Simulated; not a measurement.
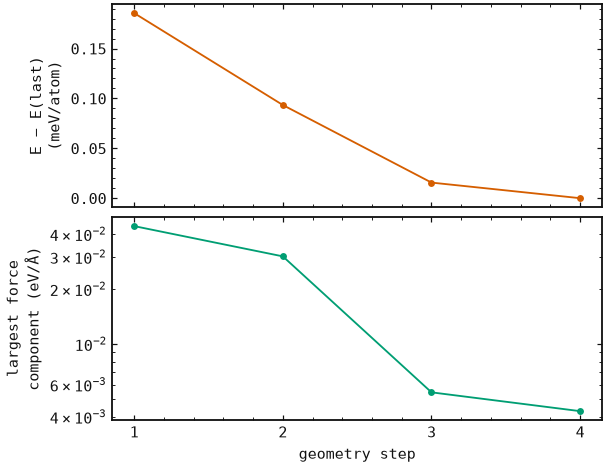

History of a geometry optimisation. The run: CmCl$_{3}$ (P6_3/m, 8 atoms in the cell), by DFT PBE, scalar-relativistic, plane waves, PAW; cutoff 420 eV, 4×4×4 k-mesh, Gaussian smearing of 0.05 eV, collinear spins. The volume is held, while cell shape and atoms may move. A closing SCF on a freshly chosen basis isn't drawn.

The optimisation met its thresholds at geometry 4, counting the start as the first. The energy fell by about 0.19 meV/atom from the first step to the last. The largest force component goes from about 0.044 eV/Å at the start to 4 × 10⁻³ eV/Å at the end.

The electronic state followed here needn't be the lowest one.

The PBE fixed-volume relaxation behind this (8 atoms in its input) needed 27 s of wall time on 8 threads of Arm Neoverse N1. The host was shared, so the time is rough. The program was a development build.
